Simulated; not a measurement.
**Mo(100) film, 1 layer, flat: channels in plane against thickness**

Aim: the ballistic channels of flat films against thickness, first Mo(100) film, 1 layer, flat.

Program: an electronic-structure code. Level of theory: plane-wave DFT, PBE, PAW files; ballistic transport by layer matching (Landauer), zero bias; PAW set soft_1. Results are calculated unless marked as measured.

### 1. Set-up

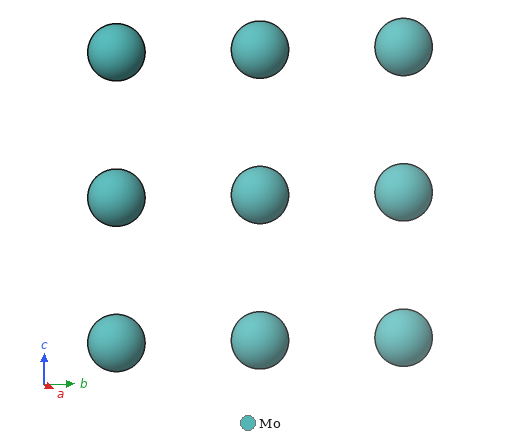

The cell as given, from the side, with the c axis up (molybdenum teal). 1×2×2 cells are drawn. Some periodic images of atoms are drawn too.

The cell holds 1 atom: 1 Mo. Its edges and angles: a = 11.000 Å, b = 3.147 Å, c = 3.147 Å, α = 90.0°, β = 90.0°, γ = 90.0°. It derives from Mo. Vacuum lies along a. The structure's axis is c.

### 2. With 1 layer

Vacuum lies along the first vector, which takes one k-point, and the current runs in the film's plane. One period is a perfect wire, so its channels are the result. Energies from -0.27 to 0.27 eV in steps of 0.036 eV cover the slope of the Fermi function at 300 K, so the program can form a conductance.

The input, input.yaml:

```yaml
crystal:
  lattice:
    - [11.0, 0.0, 0.0]
    - [0.0, 3.147, 0.0]
    - [0.0, 0.0, 3.147]
  atoms:
    - { symbol: Mo, position: [0.4090909091, 0.0, 0.0] }
kpoints:
  mp_grid: { grid: [1, 13, 13] }
hamiltonian:
  xc: pbe
  pseudopotentials: { kind: paw, paw: { folder: soft_1 } }
scf:
  occupations: { method: fermi_dirac, width: 0.1 }
output:
  transmission:
    leads: [[0, 0]]
    kmesh: [1, 30]
    e_range: [-0.27, 0.27]
    de: 0.036
```

Run with:

```bash
$ dft run input.yaml --threads 8 --pin off --max-ram 15360MiB --backend cpu --events-out ev --progress --plain --runs-dir out
```

Numbers of over 12 decimals in the logs are rounded to 6 here.

Log:

```text
Engine: dft, x86_64-unknown-linux-gnu
Pseudopotentials: kind: paw
Pseudopotential: Mo, paw, valence charge 14, recommended cutoff 420 eV (normal), soft_1/Mo.paw
Functional definition: PBE
  parameter kappa = 0.804
  parameter beta = 0.066725
  exchange = pbe_x(kappa = kappa, mu = beta*pi^2/3)
  correlation = pbe_c(beta = beta)
Crystal: 1 atoms, lattice volume = 108.940 Å³
Basis set: ecut = 420 eV, 2141 PW (Γ)
Bands: 11, of which v1, the nominal top of the filled ones, is band 7 counted from 1 (6 counted from 0)
Symmetry: 16 space group operations
Space group: P4/mmm (ITA 123), of the structure as read, at distance tolerance 4.8e-5 Å
k-points: 28 of 169
Non-local potential: Mo, projectors of the file, l = 0: 3, l = 1: 2, l = 2: 2, l = 3: 1
PAW form: soft (Blöchl's): semilocal exchange-correlation on the pseudo side does not see the compensation charge
PAW one-centre angular grid: Mo, 590 points (default); XC on 64 Gauss nodes
Initial density: superposition of atomic densities (neutral atoms: chi_scale 0, normalization atom)
Initial wavefunctions: pseudopotential atomic-orbital guess
Functional: x = pbe(κ = 0.804, μ = 0.219515), c = pbe(β = 0.066725)
SCF iter   1: F=—  HF=-4951.434526 eV  |F-HF|=—  |Δ(HF+E_count)|=         —  Δρ=3.62e-2  dr2=2.08e0  ethr=3.10e-3  ⟨swp⟩=4.9  Hψ=1683  notcnv=0
preconditioner: auto → LDOS  [metal: Δε(μ)=0.030 eV  Ē_g=2.851 eV  σ=0.100 eV  W_gap=0.07  n_scr=6 (ndim 8)  ℏωp=8.7 eV  f_vac=0.570  D(μ)=3.02/eV (n_scr^D=18)  β→1.0]
SCF iter   2: F=—  HF=-4950.863490 eV  |F-HF|=—  |Δ(HF+E_count)|=   5.71e-1  Δρ=1.28e-2  dr2=1.05e-1  ethr=3.10e-3  ⟨swp⟩=2.0  Hψ=813  notcnv=0
SCF iter   3: F=—  HF=-4950.939905 eV  |F-HF|=—  |Δ(HF+E_count)|=   7.64e-2  Δρ=7.75e-3  dr2=7.52e-2  ethr=7.53e-4  ⟨swp⟩=2.0  Hψ=624  notcnv=0
SCF iter   4: F=—  HF=-4950.924257 eV  |F-HF|=—  |Δ(HF+E_count)|=   1.56e-2  Δρ=2.15e-3  dr2=6.11e-3  ethr=5.37e-4  ⟨swp⟩=2.7  Hψ=608  notcnv=0
SCF iter   5: F=—  HF=-4950.923495 eV  |F-HF|=—  |Δ(HF+E_count)|=   7.63e-4  Δρ=5.18e-4  dr2=2.96e-4  ethr=4.37e-5  ⟨swp⟩=2.2  Hψ=500  notcnv=0
SCF iter   6: F=—  HF=-4950.923654 eV  |F-HF|=—  |Δ(HF+E_count)|=   1.59e-4  Δρ=1.53e-4  dr2=2.75e-5  ethr=2.11e-6  ⟨swp⟩=2.4  Hψ=459  notcnv=0
SCF iter   7: F=—  HF=-4950.923678 eV  |F-HF|=—  |Δ(HF+E_count)|=   2.45e-5  Δρ=2.80e-5  dr2=1.62e-6  ethr=1.96e-7  ⟨swp⟩=2.0  Hψ=398  notcnv=0
SCF iter   8: F=-4950.923678 eV  HF=-4950.923678 eV  |F-HF|=5.08e-8  |Δ(HF+E_count)|=   1.15e-8  Δρ=5.13e-6  dr2=4.21e-8  ethr=7.14e-10  ⟨swp⟩=1.8  Hψ=986  notcnv=0
SCF 1 converged in 8 iterations: F = -4950.923678 eV  dr2 = 4.21e-8
  greatest PAW one-centre occupation: 0.999 electrons in one spin orbital (limit 2), on the Mo atom at site 0 (counted from 0), in its partial waves of l = 0
transmission: 12 of 96 steps passed
transmission: 24 of 96 steps passed
[...]
transmission: 96 of 96 steps passed
SCF converged after 8 iterations
Free energy (F): -4950.923678 eV
Harris-Foulkes:  -4950.923678 eV  (|F-HF|=5.08e-8)
Internal energy: -4950.790209 eV  (E = F + TS)
E sigma→0 (E₀):  -4950.856944 eV
Entropy (-TS):   -0.133469 eV (-133.469 meV/atom)
Fermi energy:    -0.827913 eV
--- Per-component energies (eV) ---
  E_band       = -348.825420
  E_kinetic    = 410.535939
  E_local      = -3508.447092  (includes V_loc(G=0)·N_el)
  E_nonlocal   = 152.634654
  E_hartree    = 1482.890497
  E_xc         = -168.347220
  E_vxc        = -208.982316  (∫ρ·V_xc dr)
  E_paw        = -3212.482694  (= ΣΔE_a)
  E_vpaw       = -160.353929  (= ΣTr[D̂ρ^β])
  E_aug_tail   = 0.000049  (compensation charges beyond the density's cutoff)
  E_ewald      = -107.574341
  E_smearing   = -0.133469  (= −TS)
  E_closure    = -0.000000  (closes the sum)
  Σ components = -4950.923678   (vs F -4950.923678, Δ=0.00e0)
--- Band table (eV; the first three rows and the last of 28) ---
  k-point 0: bands = [... 3 lower, -35.6645, -3.9857, -2.4560, -1.3610, 0.1720, 0.1720, 0.5800, 1.0334]
  k-point 1: bands = [... 3 lower, -35.6634, -3.8682, -2.3858, -1.3246, -0.1792, 0.1823, 0.9416, 0.9508]
  k-point 2: bands = [... 3 lower, -35.6604, -3.5478, -2.1614, -1.2187, -0.6586, 0.2110, 0.7321, 1.4749]
  k-point 27: bands = [... 3 lower, -35.8679, -2.5676, -1.3482, -1.3285, -0.1907, 1.7496, 3.8917, 4.5040]
--- Transmission ---
  basis      : 311 plane waves across, 6 finite elements along
  points     : 16, standing for a mesh of 1 x 30
  filling    : by the input's occupations and mesh, since the crystals that have channels conduct as metals do. If one of these is a semiconductor, that mesh has misplaced its level
  energies   : 16 from -0.270000 to 0.270000 eV about the Fermi level, 0.036000 eV apart; the leads are filled to 0.000000 eV, and channels, transmission and decay are at 0.018000 eV
  crystal 0  : Mo1, at the sites [0, 0], period 3.1470 Å: whole cells are its period
    offset         : up to 0.0000 Å between an atom of the period and one for which it stands
    filled         : 8.3 meV under the level at which it is neutral
    channels       : 2.466667e0 a spin
    conductance    : 5.5422e14 S/m² at 300 K; may be off by some 0.0 % by where its bands' edges are placed, 10.2 % from the k-mesh, 0.1 % from the distance to neutral
```

Wall time 2.8 min (8 threads of Intel Xeon at 2.70GHz, shared host); peak memory 1.1 GiB; 13 min of CPU time.

In the SCF lines HF is the Harris–Foulkes energy and dr2 the Hartree energy of the density residual, in eV; the loop may stop once dr2 is under the threshold and the program's other checks hold. Hψ counts applications of the Hamiltonian.

This step gave:

```yaml
free_energy: -4950.9237 eV
energy_at_zero_smearing: -4950.8569 eV
fermi_energy: -0.8279 eV
cell_area: 34.62 Å²
open_channels_per_spin_nearest_the_fermi_level: 2.467
estimated_errors_of_the_lead_s_conductance: 0, 10.2, 0.1 % (band edges, k-mesh, distance from neutral)
lead_conductance_per_cell: 2.476 G₀
```

Per spin. The open channels, zone mean, lead by energy, zero at the Fermi level:

| energy (eV) | open channels, zone mean, lead |
| --- | --- |
| -0.270 | 2.53 |
| -0.234 | 2.53 |
| -0.198 | 2.6 |
| -0.162 | 2.6 |
| -0.126 | 2.73 |
| -0.090 | 2.67 |
| -0.054 | 2.47 |
| -0.018 | 2.47 |
| 0.018 | 2.47 |
| 0.054 | 2.53 |
| 0.090 | 2.53 |
| 0.126 | 2.47 |
| 0.162 | 2.4 |
| 0.198 | 2.53 |
| 0.234 | 2.67 |
| 0.270 | 2.67 |

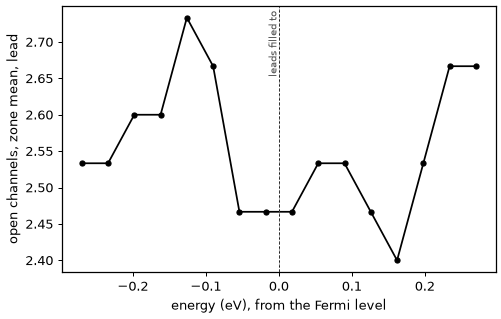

Open channels, zone mean, lead, plotted against energy.

The program's largest error estimate for it is 10 %, from the k-mesh.

### 3. With 2 layers, thickness 3.147 A

The film grows to 2 layers.

System of this step: Mo(100) film, 2 layers, flat. The cell holds 2 atoms: 2 Mo. Cell: a = 12.573 Å, b = 3.147 Å, c = 3.147 Å, α = 90.0°, β = 90.0°, γ = 90.0°. It derives from Mo. Vacuum lies along a. The structure's axis is c.

input.yaml, the sections that differ from step 2:

```yaml
crystal:
  lattice:
    - [12.5735, 0.0, 0.0]
    - [0.0, 3.147, 0.0]
    - [0.0, 0.0, 3.147]
  atoms:
    - { symbol: Mo, position: [0.357895574, 0.0, 0.0] }
    - { symbol: Mo, position: [0.4830397264, 0.5, 0.5] }
# kpoints, hamiltonian, scf, output: as in step 2
```

Log:

```text
[...]
Crystal: 2 atoms, lattice volume = 124.523 Å³
Basis set: ecut = 420 eV, 2483 PW (Γ)
Bands: 18, of which v1, the nominal top of the filled ones, is band 14 counted from 1 (13 counted from 0)
Symmetry: 16 space group operations
[...]
k-points: 28 of 169
[...]
k-point 27: bands = [... 10 lower, 0.2696, 0.3073, 2.9561, 3.0326, 4.1766, 4.1882, 4.9115, 5.3174]
--- Transmission ---
  basis      : 353 plane waves across, 6 finite elements along
  points     : 16, standing for a mesh of 1 x 30
[...]
crystal 0  : Mo2, at the sites [0, 0], period 3.1470 Å: whole cells are its period
[...]
filled         : 13.1 meV over the level at which it is neutral
    channels       : 2.766667e0 a spin
[...]
[key lines of the parts left out:]
SCF converged after 8 iterations
Free energy (F): -9907.984579 eV
Fermi energy:    2.452559 eV
```

Elapsed: 3.7 min, on 8 threads; peak memory 1.5 GiB.

This step gave:

* free energy: -9907.9846 eV
* energy at zero smearing: -9907.9133 eV
* Fermi energy: 2.453 eV
* cell area: 39.57 Å²
* open channels per spin nearest the Fermi level: 2.633
* estimated errors of the lead's conductance: 0, 5.2, 0.5 % (band edges, k-mesh, distance from neutral)
* lead conductance per cell: 2.743 G₀

Per spin. The open channels, zone mean, lead by energy, zero at the Fermi level:

| energy (eV) | open channels, zone mean, lead |
| --- | --- |
| -0.270 | 3.13 |
| -0.234 | 2.8 |
| -0.198 | 2.8 |
| -0.162 | 2.67 |
| -0.126 | 2.93 |
| -0.090 | 2.93 |
| -0.054 | 2.87 |
| -0.018 | 2.63 |
| 0.018 | 2.77 |
| 0.054 | 2.7 |
| 0.090 | 2.7 |
| 0.126 | 2.57 |
| 0.162 | 2.57 |
| 0.198 | 2.37 |
| 0.234 | 2.23 |
| 0.270 | 2.1 |

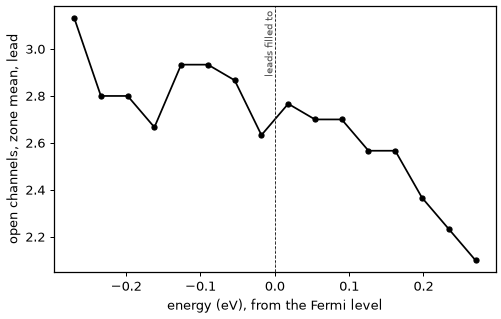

Open channels, zone mean, lead, plotted against energy.

The lead conductance per cell is 2.74 G₀, 11 % over the 2.48 G₀ of the last finished run, no more than the error estimates, leads' steps apart, of 10 and 5.2 % together.

### 4. With 3 layers, thickness 4.72 A

The film grows to 3 layers.

System of this step: Mo(100) film, 3 layers, flat. The cell holds 3 atoms: 3 Mo. Cell: a = 14.147 Å, b = 3.147 Å, c = 3.147 Å, α = 90.0°, β = 90.0°, γ = 90.0°. It derives from Mo. Vacuum lies along a. The structure's axis is c.

input.yaml, the sections that differ from step 3:

```yaml
crystal:
  lattice:
    - [14.147, 0.0, 0.0]
    - [0.0, 3.147, 0.0]
    - [0.0, 0.0, 3.147]
  atoms:
    - { symbol: Mo, position: [0.3180886407, 0.0, 0.0] }
    - { symbol: Mo, position: [0.4293136354, 0.5, 0.5] }
    - { symbol: Mo, position: [0.5405386301, 0.0, 0.0] }
# kpoints, hamiltonian, scf, output: as in step 3
```

Log:

```text
[...]
Crystal: 3 atoms, lattice volume = 140.106 Å³
Basis set: ecut = 420 eV, 2751 PW (Γ)
Bands: 26, of which v1, the nominal top of the filled ones, is band 21 counted from 1 (20 counted from 0)
Symmetry: 16 space group operations
[...]
k-points: 28 of 169
[...]
k-point 27: bands = [... 17 lower, 2.6760, 2.7026, 5.5006, 5.5433, 5.9016, 5.9358, 6.5403, 6.6891, ... 1 higher]
--- Transmission ---
  basis      : 397 plane waves across, 6 finite elements along
  points     : 16, standing for a mesh of 1 x 30
[...]
crystal 0  : Mo3, at the sites [0, 0], period 3.1470 Å: whole cells are its period
[...]
filled         : 4.3 meV under the level at which it is neutral
    channels       : 4.100000e0 a spin
[...]
[key lines of the parts left out:]
SCF converged after 10 iterations
Free energy (F): -14863.872012 eV
Fermi energy:    4.518279 eV
```

It took 5.6 min on 8 threads; peak memory 1.9 GiB; 30 min of CPU time.

Numbers from this step:

```
free energy                                    : -14863.8720 eV
energy at zero smearing                        : -14863.7849 eV
Fermi energy                                   : 4.518 eV
cell area                                      : 44.52 Å²
open channels per spin nearest the Fermi level : 3.633
estimated errors of the lead's conductance     : 0, 5.3, 0.9 % (band edges, k-mesh, distance from neutral)
lead conductance per cell                      : 3.832 G₀
```

Per spin. Open channels, zone mean, lead against energy, zero at the Fermi level:

| energy (eV) | open channels, zone mean, lead |
| --- | --- |
| -0.270 | 1.83 |
| -0.234 | 1.83 |
| -0.198 | 2.1 |
| -0.162 | 2.47 |
| -0.126 | 3.07 |
| -0.090 | 3 |
| -0.054 | 3.47 |
| -0.018 | 3.63 |
| 0.018 | 4.1 |
| 0.054 | 4.17 |
| 0.090 | 4.37 |
| 0.126 | 4.63 |
| 0.162 | 4.63 |
| 0.198 | 4.57 |
| 0.234 | 4.3 |
| 0.270 | 4.37 |

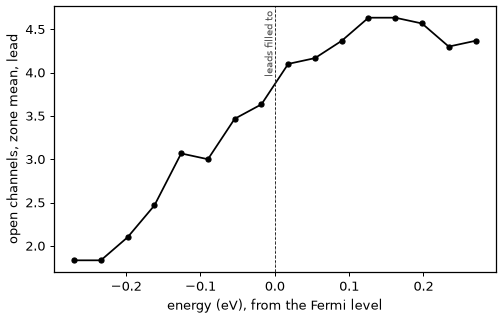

Open channels, zone mean, lead, plotted against energy.

The lead conductance per cell is 3.83 G₀, 40 % over the 2.74 G₀ of the last finished run.

### 5. With 4 layers, thickness 6.294 A

The film grows to 4 layers.

System of this step: Mo(100) film, 4 layers, flat. The cell holds 4 atoms: 4 Mo. Cell: a = 15.720 Å, b = 3.147 Å, c = 3.147 Å, α = 90.0°, β = 90.0°, γ = 90.0°. It derives from Mo. Vacuum lies along a. The structure's axis is c.

input.yaml, the sections that differ from step 4:

```yaml
crystal:
  lattice:
    - [15.7205, 0.0, 0.0]
    - [0.0, 3.147, 0.0]
    - [0.0, 0.0, 3.147]
  atoms:
    - { symbol: Mo, position: [0.2862504373, 0.0, 0.0] }
    - { symbol: Mo, position: [0.3863426736, 0.5, 0.5] }
    - { symbol: Mo, position: [0.4864349098, 0.0, 0.0] }
    - { symbol: Mo, position: [0.5865271461, 0.5, 0.5] }
# kpoints, hamiltonian, scf, output: as in step 4
```

Log:

```text
[...]
Crystal: 4 atoms, lattice volume = 155.690 Å³
Basis set: ecut = 420 eV, 3077 PW (Γ)
Bands: 34, of which v1, the nominal top of the filled ones, is band 28 counted from 1 (27 counted from 0)
Symmetry: 16 space group operations
[...]
k-points: 28 of 169
[...]
k-point 27: bands = [... 24 lower, 5.1954, 5.2222, 7.7182, 7.7586, 7.8036, 7.8407, 8.3211, 8.4842, ... 2 higher]
--- Transmission ---
  basis      : 443 plane waves across, 6 finite elements along
  points     : 16, standing for a mesh of 1 x 30
[...]
crystal 0  : Mo4, at the sites [0, 0], period 3.1470 Å: whole cells are its period
[...]
filled         : 37.5 meV over the level at which it is neutral
    channels       : 3.100000e0 a spin
[...]
[key lines of the parts left out:]
SCF converged after 10 iterations
Free energy (F): -19819.988516 eV
Fermi energy:    6.202556 eV
```

Run time: 8.3 min. Hardware: 8 threads; peak memory 2.4 GiB; 46 min of CPU time.

This step gave:

| Quantity | Value |
| --- | --- |
| free energy | -19819.9885 eV |
| energy at zero smearing | -19819.8997 eV |
| Fermi energy | 6.203 eV |
| cell area | 49.47 Å² |
| open channels per spin nearest the Fermi level | 3.9 |
| estimated errors of the lead's conductance | 0, 13.3, 12 % (band edges, k-mesh, distance from neutral) |
| lead conductance per cell | 3.421 G₀ |

Per spin. Table of open channels, zone mean, lead by energy, zero at the Fermi level:

| energy (eV) | open channels, zone mean, lead |
| --- | --- |
| -0.270 | 4.67 |
| -0.234 | 5.07 |
| -0.198 | 5.13 |
| -0.162 | 4.63 |
| -0.126 | 4.5 |
| -0.090 | 4.3 |
| -0.054 | 4.03 |
| -0.018 | 3.9 |
| 0.018 | 3.1 |
| 0.054 | 2.63 |
| 0.090 | 2.4 |
| 0.126 | 2.73 |
| 0.162 | 2.93 |
| 0.198 | 3.07 |
| 0.234 | 3.67 |
| 0.270 | 3.87 |

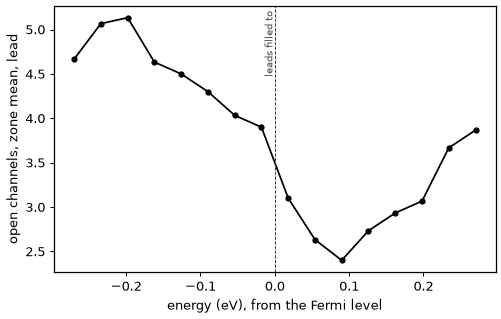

Open channels, zone mean, lead against energy.

The lead conductance per cell is 3.42 G₀, 11 % under the 3.83 G₀ of the last finished run, within the error estimates, leads' steps apart, of 5.3 and 13 %.

(Continued in part 2 of 2.)

[Logs are printed without paths, hosts, clocks, repeated set-up lines and the standing remarks that a program may print on its own settings, such as how far it seeks lower states.]

[Hosts, paths, dates, database ids (printed as entryN), source tags and the programs' standing remarks are cut or masked in the printed files.]
